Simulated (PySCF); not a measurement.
# CHO2 (SMILES O=[C]O) in PySCF

Wanted: the energy of CHO2.

Program for the calculation: PySCF 2.14.0.

### Step 1. The molecule

CHO2 has 4 atoms, charge 0, and is taken as a doublet. SMILES: `O=[C]O`. The coordinates come from a PBE0-D4/def2-TZVP relaxation.

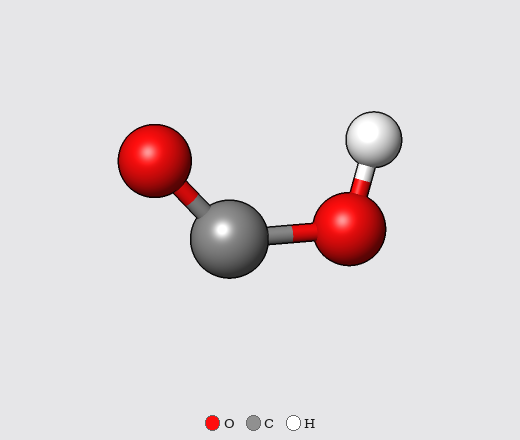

Viewed from a chosen angle; oxygen red, carbon grey, hydrogen white.

### Step 2. The job

Contents of job.py:

```python
from pyscf import gto, solvent

mol = gto.Mole()
mol.atom = '''
O      0.047700     0.326400     1.340500
C      0.481200    -0.303400     0.443400
O      0.134900    -0.348200    -0.825300
H     -0.608300     0.264800    -0.978800
'''
mol.spin = 1
mol.charge = 0
mol.basis = 'def2-svp'
mol.cart = True
mol.max_memory = 1860
mol.verbose = 3
mol.build()

mf = mol.UHF()
mf = mf.sfx2c1e()
mf = mf.density_fit(auxbasis='cc-pvdz-jkfit')
mf = solvent.ddPCM(mf)
mf.with_solvent.eps = 2.0165  # cyclohexane
mf.max_cycle = 100
mf.kernel()

e_final = mf.e_tot
print('Final energy', e_final)
mf.analyze()
```

Command:

```bash
$ OMP_NUM_THREADS=1 python job.py
```

The log of the run:

```text
<class 'pyscf.solvent.ddpcm.ddPCM'> does not have attributes  method

WARN: ddPCM is an experimental feature. It is still in testing.
Features and APIs may be changed in the future.

RuntimeError: Cartesian orbitals for mol and spherical orbitals for auxmol not supported
```

It took 0.91 s on 1 thread of Arm Neoverse V1, shared host; peak memory 0.15 GiB.

### Step 3. Reading the log

The program refused the input.

The log says `RuntimeError: Cartesian orbitals for mol and spherical orbitals for auxmol not supported`. As typed, the program can't run this.
